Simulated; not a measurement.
# Single-point calculation of Cd2SeO (part 1 of 2)

- system: Cd2SeO (P-4m2, 4 atoms in the cell)
- method: independent-particle optics of PBE with spin-orbit coupling bands, plane waves, PAW

The structure was built on a prototype by a generator; it need not be a known phase. The geometry comes from this level: r2SCAN. Figures and captions count atoms from 1; the log counts them from 0 in places.

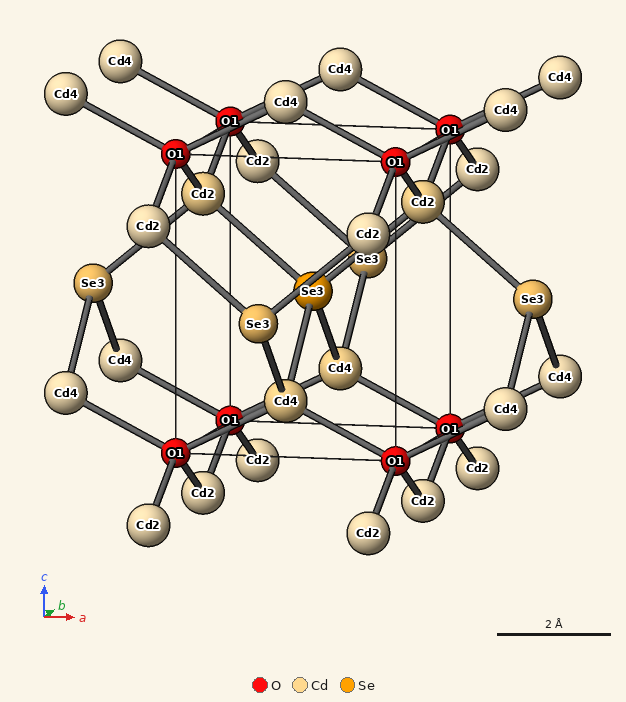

The structure as given in the input (ball-and-stick view of the cell of the calculation, seen slightly off an axis; neighbours outside the cell are drawn fainter; atoms are numbered from 1 in the order of the input). Near neighbours in the crystal (not all of them lie inside the picture): O has 4 Cd at 2.25 Å; Cd has 2 O at 2.25 Å and 2 Se at 2.62 Å; Se has 4 Cd at 2.62 Å.

### The input
```yaml
crystal:
  lattice:
    - [4.0169410416, 0.0, 0.0]
    - [0.0, 4.0169410416, 0.0]
    - [0.0, 0.0, 5.3610931608]
  atoms:
    - { symbol: O, position: [0.0, 0.0, 0.0] }
    - { symbol: Cd, position: [0.0, 0.5, 0.8125683845] }
    - { symbol: Se, position: [0.5, 0.5, 0.5] }
    - { symbol: Cd, position: [0.5, 0.0, 0.1874316155] }
kpoints:
  mp_grid: { grid: [4, 4, 4] }
hamiltonian:
  xc: pbe
scf:
  occupations: { method: fermi_dirac, width: 0.02 }
  n_extra_bands: 32
magnetization:
  noncollinear: true
  spin_orbit: true
output:
  optics: { e_range: [0, 12], de: 0.05, sigma: 0.1, bands: scf }
```

Launch command:
```bash
dft run input.yaml --threads 4 --pin off --max-ram 3686MiB --backend cpu --events-out ev --progress --plain --runs-dir out
```

### Output
```
scf.n_extra_bands = 32 over 62 filled bands (N_el = 62.0): the run solves 94 bands
Engine: dft, aarch64-unknown-linux-gnu
Pseudopotentials: kind: paw_fr
Pseudopotential: O, paw_fr, valence charge 6, recommended cutoff 420 eV (normal), O.paw#standard-fr
Pseudopotential: Cd, paw_fr, valence charge 20, recommended cutoff 420 eV (normal), Cd.paw#standard-fr
Pseudopotential: Se, paw_fr, valence charge 16, recommended cutoff 420 eV (normal), Se.paw#standard-fr
Functional definition: PBE
  parameter kappa = 0.804
  parameter beta = 0.06672455060314922
  exchange = pbe_x(kappa = kappa, mu = beta*pi^2/3)
  correlation = pbe_c(beta = beta)
non-collinear run that drives no moment, with spin-orbit: no starting moment large enough to seed its density (crystal.atoms[].spin), no starting occupations that ask for one, no magnetisation constraint and no magnetic field, so the semilocal B_xc is pinned to zero
Crystal: 4 atoms, lattice volume = 86.506 Å³
Basis set: ecut = 420 eV, 1681 PW (Γ)
Bands: 94, of which v1, the nominal top of the filled ones, is band 62 counted from 1 (61 counted from 0)
Symmetry: 8 space group operations + 8 with time reversal
Magnetic group: BNS 115.284 (UNI 944), of the structure as read, at distance tolerance 4.4e-5 Å
k-points: 18 of 64 (time reversal used)
Projection manifold: j_resolved (fully-relativistic pseudo-atomic orbitals)
Non-local potential: O, projectors of the file, l = 0: 2, l = 1: 4, l = 2: 2
Non-local potential: Cd, projectors of the file, l = 0: 3, l = 1: 4, l = 2: 4, l = 3: 2
Non-local potential: Se, projectors of the file, l = 0: 2, l = 1: 4, l = 2: 6, l = 3: 2
PAW form: soft (Blöchl's): semilocal exchange-correlation on the pseudo side does not see the compensation charge
PAW one-centre angular grid: O, 110 points (default); XC on 64 Gauss nodes
PAW one-centre angular grid: Cd, 590 points (default); XC on 64 Gauss nodes
PAW one-centre angular grid: Se, 590 points (default); XC on 96 Gauss nodes
Initial density: superposition of atomic densities (chi_scale 0.1, normalization cell, long waves kept (reshape's long-wave potential 0.00 eV rms))
Initial wavefunctions: pseudopotential atomic-orbital guess
Functional: x = pbe(κ = 0.804, μ = 0.2195149727645171), c = pbe(β = 0.06672455060314922)
SCF iter   1: F=—  HF=-22552.530326 eV  |F-HF|=—  |Δ(HF+E_count)|=         —  Δρ=7.55e-2  dr2=4.24e0  dr2_m=0.00e0 (ungated)  ethr=3.10e-3  |M|=0.00e0 ∫|m|=0.00e0 μB  |m|>n=0.0e0 m-floor=0.0e0 τ_xc=0.0e0  β_m=0.30  ⟨swp⟩=6.4  Hψ=8249  notcnv=0  defer=273
preconditioner: auto → Kerker (q_TF=auto, 2.581 Å⁻¹)  [metal: Δε(μ)=0.012 eV  Ē_g=17.505 eV  σ=0.020 eV  W_gap=0.15  n_scr=28 (ndim 8)  ℏωp=24.0 eV  f_vac=0.097  D(μ)=0.76/eV (n_scr^D=2)]
spin=Noncollinear: Kerker preconditioning applied to the charge; magnetization (m_x, m_y, m_z) channels mix plain (no charge-response kernel on spin).
SCF iter   2: F=—  HF=-22551.690555 eV  |F-HF|=—  |Δ(HF+E_count)|=   8.40e-1  Δρ=3.85e-2  dr2=1.17e0  dr2_m=0.00e0 (ungated)  ethr=3.10e-3  |M|=0.00e0 ∫|m|=0.00e0 μB  |m|>n=0.0e0 m-floor=0.0e0 τ_xc=0.0e0  β_m=0.43  ⟨swp⟩=2.3  Hψ=2343  notcnv=0  defer=468
preconditioner: auto → Resta (q_TF=auto, 2.581 Å⁻¹)  ε∞=2.9  [insulator: Δε(μ)=0.137 eV  Ē_g=17.296 eV  σ=0.020 eV  W_gap=0.91  n_scr=28 (ndim 8)  ℏωp=24.0 eV  f_vac=0.099  D(μ)=0.22/eV (n_scr^D=0)  ε∞_Penn≈2.9]
spin=Noncollinear: Resta preconditioning applied to the charge; magnetization (m_x, m_y, m_z) channels mix plain (no charge-response kernel on spin).
SCF iter   3: F=—  HF=-22551.367489 eV  |F-HF|=—  |Δ(HF+E_count)|=   3.23e-1  Δρ=1.49e-2  dr2=1.62e-1  dr2_m=0.00e0 (ungated)  ethr=1.89e-3  |M|=0.00e0 ∫|m|=0.00e0 μB  |m|>n=0.0e0 m-floor=0.0e0 τ_xc=0.0e0  β_m=0.49  ⟨swp⟩=2.1  Hψ=2252  notcnv=0  defer=468
SCF iter   4: F=—  HF=-22551.335663 eV  |F-HF|=—  |Δ(HF+E_count)|=   3.18e-2  Δρ=6.15e-3  dr2=2.66e-2  dr2_m=0.00e0 (ungated)  ethr=2.61e-4  |M|=0.00e0 ∫|m|=0.00e0 μB  |m|>n=0.0e0 m-floor=0.0e0 τ_xc=0.0e0  β_m=0.62  ⟨swp⟩=2.2  Hψ=2012  notcnv=0  defer=468
SCF iter   5: F=—  HF=-22551.333935 eV  |F-HF|=—  |Δ(HF+E_count)|=   1.73e-3  Δρ=1.01e-3  dr2=1.09e-3  dr2_m=0.00e0 (ungated)  ethr=4.29e-5  |M|=0.00e0 ∫|m|=0.00e0 μB  |m|>n=0.0e0 m-floor=0.0e0 τ_xc=0.0e0  β_m=0.66  ⟨swp⟩=2.1  Hψ=2232  notcnv=0  defer=468
SCF iter   6: F=—  HF=-22551.334513 eV  |F-HF|=—  |Δ(HF+E_count)|=   5.78e-4  Δρ=5.03e-4  dr2=1.91e-4  dr2_m=0.00e0 (ungated)  ethr=1.77e-6  |M|=0.00e0 ∫|m|=0.00e0 μB  |m|>n=0.0e0 m-floor=0.0e0 τ_xc=0.0e0  β_m=0.72  ⟨swp⟩=2.0  Hψ=2116  notcnv=0  defer=468
SCF iter   7: F=—  HF=-22551.334778 eV  |F-HF|=—  |Δ(HF+E_count)|=   2.65e-4  Δρ=1.56e-4  dr2=2.39e-5  dr2_m=0.00e0 (ungated)  ethr=3.08e-7  |M|=0.00e0 ∫|m|=0.00e0 μB  |m|>n=0.0e0 m-floor=0.0e0 τ_xc=0.0e0  β_m=0.83  ⟨swp⟩=2.0  Hψ=2090  notcnv=0  defer=468
SCF iter   8: F=—  HF=-22551.334833 eV  |F-HF|=—  |Δ(HF+E_count)|=   5.44e-5  Δρ=3.42e-5  dr2=1.16e-6  dr2_m=0.00e0 (ungated)  ethr=3.86e-8  |M|=0.00e0 ∫|m|=0.00e0 μB  |m|>n=0.0e0 m-floor=0.0e0 τ_xc=0.0e0  β_m=0.86  ⟨swp⟩=2.0  Hψ=1846  notcnv=0  defer=468
SCF iter   9: F=—  HF=-22551.334838 eV  |F-HF|=—  |Δ(HF+E_count)|=   5.44e-6  Δρ=1.04e-5  dr2=1.28e-7  dr2_m=0.00e0 (ungated)  ethr=1.87e-9  |M|=0.00e0 ∫|m|=0.00e0 μB  |m|>n=0.0e0 m-floor=0.0e0 τ_xc=0.0e0  β_m=0.93  ⟨swp⟩=2.0  Hψ=1930  notcnv=0  defer=468
SCF iter  10: F=—  HF=-22551.334838 eV  |F-HF|=—  |Δ(HF+E_count)|=   3.14e-7  Δρ=2.40e-6  dr2=6.87e-9  dr2_m=0.00e0 (ungated)  ethr=2.06e-10  |M|=0.00e0 ∫|m|=0.00e0 μB  |m|>n=0.0e0 m-floor=0.0e0 τ_xc=0.0e0  β_m=0.97  ⟨swp⟩=2.0  Hψ=2054  notcnv=0  defer=468
SCF iter  11: F=—  HF=-22551.334838 eV  |F-HF|=—  |Δ(HF+E_count)|=   1.42e-8  Δρ=9.10e-7  dr2=6.61e-10  dr2_m=0.00e0 (ungated)  ethr=1.11e-11  |M|=0.00e0 ∫|m|=0.00e0 μB  |m|>n=0.0e0 m-floor=0.0e0 τ_xc=0.0e0  β_m=0.94  ⟨swp⟩=2.0  Hψ=1836  notcnv=0  defer=468
SCF iter  12: F=—  HF=-22551.334838 eV  |F-HF|=—  |Δ(HF+E_count)|=  1.89e-10  Δρ=5.14e-7  dr2=1.82e-10  dr2_m=0.00e0 (ungated)  ethr=1.07e-12  |M|=0.00e0 ∫|m|=0.00e0 μB  |m|>n=0.0e0 m-floor=0.0e0 τ_xc=0.0e0  β_m=0.86  ⟨swp⟩=2.0  Hψ=2270  notcnv=0  defer=468
SCF iter  13: F=—  HF=-22551.334838 eV  |F-HF|=—  |Δ(HF+E_count)|=  3.27e-11  Δρ=2.45e-7  dr2=5.37e-11  dr2_m=0.00e0 (ungated)  ethr=1.00e-12  |M|=0.00e0 ∫|m|=0.00e0 μB  |m|>n=0.0e0 m-floor=0.0e0 τ_xc=0.0e0  β_m=0.77  ⟨swp⟩=2.1  Hψ=1714  notcnv=0  defer=468
SCF iter  14: F=-22551.334838 eV  HF=-22551.334838 eV  |F-HF|=7.28e-12  |Δ(HF+E_count)|=  7.28e-12  Δρ=9.14e-8  dr2=7.41e-12  dr2_m=0.00e0 (ungated)  ethr=1.00e-12  |M|=0.00e0 ∫|m|=0.00e0 μB  |m|>n=0.0e0 m-floor=0.0e0 τ_xc=0.0e0  ⟨swp⟩=10.1  Hψ=8849  notcnv=0
SCF 1 converged in 14 iterations: F = -22551.334838 eV  dr2 = 7.41e-12
  greatest PAW one-centre occupation: 1.000 electrons in one spin orbital (limit 2), on the Cd atom at site 1 (counted from 0), in its partial waves of l = 0
```

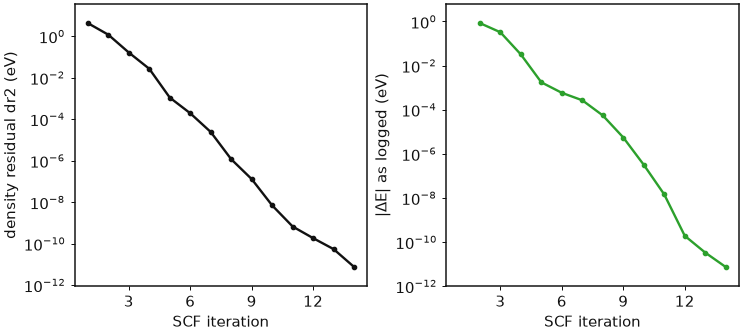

Convergence of the self-consistent field: density residual dr2 and size of the energy change against the SCF iteration. The residual falls at every step.

```
Optics k sum: 0 of 18 k-points
Optics k sum: 1 of 18 k-points
Optics k sum: 2 of 18 k-points
Optics k sum: 3 of 18 k-points
Optics k sum: 4 of 18 k-points
Optics k sum: 5 of 18 k-points
Optics k sum: 6 of 18 k-points
Optics k sum: 7 of 18 k-points
Optics k sum: 8 of 18 k-points
Optics k sum: 9 of 18 k-points
Optics k sum: 10 of 18 k-points
Optics k sum: 11 of 18 k-points
Optics k sum: 12 of 18 k-points
Optics k sum: 13 of 18 k-points
Optics k sum: 14 of 18 k-points
Optics k sum: 15 of 18 k-points
Optics k sum: 16 of 18 k-points
Optics k sum: 17 of 18 k-points
Optics k sum: 18 of 18 k-points
Optics k sum: 0 of 18 k-points
Optics k sum: 1 of 18 k-points
Optics k sum: 2 of 18 k-points
Optics k sum: 3 of 18 k-points
Optics k sum: 4 of 18 k-points
Optics k sum: 5 of 18 k-points
Optics k sum: 6 of 18 k-points
Optics k sum: 7 of 18 k-points
Optics k sum: 8 of 18 k-points
Optics k sum: 9 of 18 k-points
Optics k sum: 10 of 18 k-points
Optics k sum: 11 of 18 k-points
Optics k sum: 12 of 18 k-points
Optics k sum: 13 of 18 k-points
Optics k sum: 14 of 18 k-points
Optics k sum: 15 of 18 k-points
Optics k sum: 16 of 18 k-points
Optics k sum: 17 of 18 k-points
Optics k sum: 18 of 18 k-points
Optics k sum: 0 of 18 k-points
Optics k sum: 1 of 18 k-points
Optics k sum: 2 of 18 k-points
Optics k sum: 3 of 18 k-points
Optics k sum: 4 of 18 k-points
Optics k sum: 5 of 18 k-points
Optics k sum: 6 of 18 k-points
Optics k sum: 7 of 18 k-points
Optics k sum: 8 of 18 k-points
Optics k sum: 9 of 18 k-points
Optics k sum: 10 of 18 k-points
Optics k sum: 11 of 18 k-points
Optics k sum: 12 of 18 k-points
Optics k sum: 13 of 18 k-points
Optics k sum: 14 of 18 k-points
Optics k sum: 15 of 18 k-points
Optics k sum: 16 of 18 k-points
Optics k sum: 17 of 18 k-points
Optics k sum: 18 of 18 k-points
Optics k sum: 0 of 18 k-points
Optics k sum: 1 of 18 k-points
Optics k sum: 2 of 18 k-points
Optics k sum: 3 of 18 k-points
Optics k sum: 4 of 18 k-points
Optics k sum: 5 of 18 k-points
Optics k sum: 6 of 18 k-points
Optics k sum: 7 of 18 k-points
Optics k sum: 8 of 18 k-points
Optics k sum: 9 of 18 k-points
Optics k sum: 10 of 18 k-points
Optics k sum: 11 of 18 k-points
Optics k sum: 12 of 18 k-points
Optics k sum: 13 of 18 k-points
Optics k sum: 14 of 18 k-points
Optics k sum: 15 of 18 k-points
Optics k sum: 16 of 18 k-points
Optics k sum: 17 of 18 k-points
Optics k sum: 18 of 18 k-points
SCF converged after 14 iterations
Magnetization: |M| = 0.0000 μB,  M = (+0.0000, +0.0000, +0.0000) μB
Absolute magnetization: 0.0000 μB (∫|m|)
  site 0: m = (+0.0000, +0.0000, +0.0000) μB, |m| = 0.0000 μB  (R = 0.93 Å)
  site 1: m = (+0.0000, +0.0000, +0.0000) μB, |m| = 0.0000 μB  (R = 0.93 Å)
  site 2: m = (+0.0000, +0.0000, +0.0000) μB, |m| = 0.0000 μB  (R = 1.08 Å)
  site 3: m = (+0.0000, +0.0000, +0.0000) μB, |m| = 0.0000 μB  (R = 0.93 Å)
Free energy (F): -22551.334838 eV
Harris-Foulkes:  -22551.334838 eV  (|F-HF|=7.28e-12)
Internal energy: -22551.334255 eV  (E = F + TS)
E sigma→0 (E₀):  -22551.334546 eV
Entropy (-TS):   -0.000584 eV (-0.146 meV/atom)
Fermi energy:    8.509503 eV
```

The run behind this (4 atoms in its input) took 6.4 min of wall time on 4 threads of Arm Neoverse V2, with a peak memory of 1.2 GiB. The host was shared, so the time is rough. The program was a development build.
